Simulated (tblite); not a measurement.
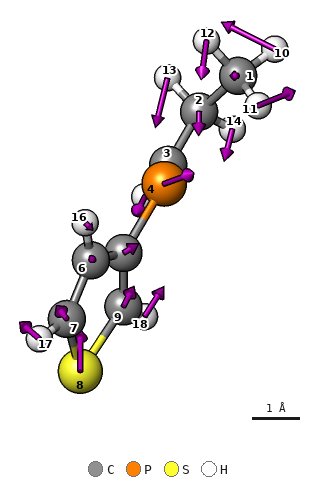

A relaxation of C7H9PS. The starting structure is drawn; purple arrows show the displacements, 3 times their true length. The two geometries are superimposed by the best rigid fit.

The picture is a ball-and-stick view, seen from a free direction.

Level of theory: GFN2-xTB geometry optimisation, gas phase (tblite). 

Question: What did the optimiser do to the structure, and how much energy did it gain?

Answer: An H atom moves most after the best rigid fit: 0.46 Å. By element the largest moves are H 0.46 Å, S 0.41 Å, P 0.41 Å, C 0.30 Å. Near-neighbour distances that change, for instance: C–S 1.842 → 1.717 Å, C–C 1.375 → 1.424 Å, C–C 1.450 → 1.491 Å, C–H 1.126 → 1.088 Å. Among the angles between lasting bonds that change: C–P–C 123.0° → 100.7°, C–S–C 83.1° → 91.0°, S–C–H 111.3° → 119.2°. Among other motions, torsion angles change about C–C by about 25°. After 81 geometry steps the energy has fallen by 113.9 kJ/mol.

Cost: the GFN2-xTB geometry optimisation behind this (18 atoms in its input) took 0.55 s (wall time) on one thread of Intel Xeon 6975P-C, with a peak memory of 0.18 GiB. The host was shared with other jobs.
